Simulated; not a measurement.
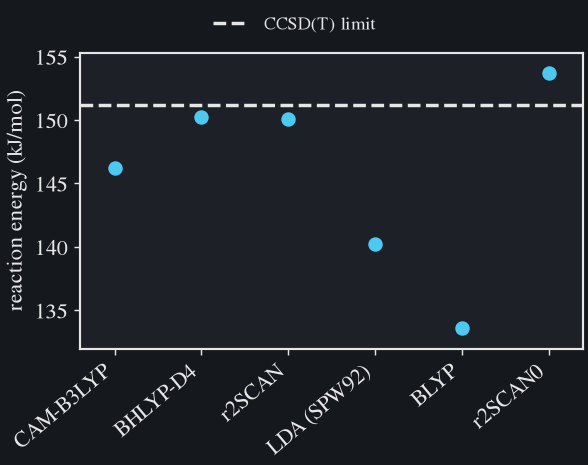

Electronic reaction energy of Si₂H₅SOF (O[SiH2]S[SiH2]F) + CH₅FSSi (C[SiH](F)S) → Si₂H₄SF₂ (F[SiH2][SiH](F)S) + CH₆OSSi (CS[SiH2]O) (SMILES in brackets) at several levels (functionals in def2-TZVPP unless a basis is named), isolated molecules at PBE0-D4 triple-zeta geometries, minima by their frequencies, no zero-point or thermal terms. The line is frozen-core CCSD(T) at the basis limit (MP2 extrapolated from triple and quadruple zeta, plus CCSD(T) less MP2 in a smaller set). No dispersion term is added to CAM-B3LYP, r2SCAN, BLYP and r2SCAN0.

What do zero-point energy and temperature add?

Answer. Zero-point change 0.6 kJ/mol; at 298.15 K and 1 bar the CCSD(T) limit plus thermal terms gives an enthalpy of reaction of 152.2 and a free energy of 151.2 kJ/mol (harmonic PBE0-D4 modes, ideal gas).

Which level comes closest to the line (CCSD(T) limit), and which misses most?

Answer. Closest BHLYP-D4 (150.2 kJ/mol), against 151.2 kJ/mol; farthest BLYP (133.6 kJ/mol).

Note: one conformer of each flexible molecule.
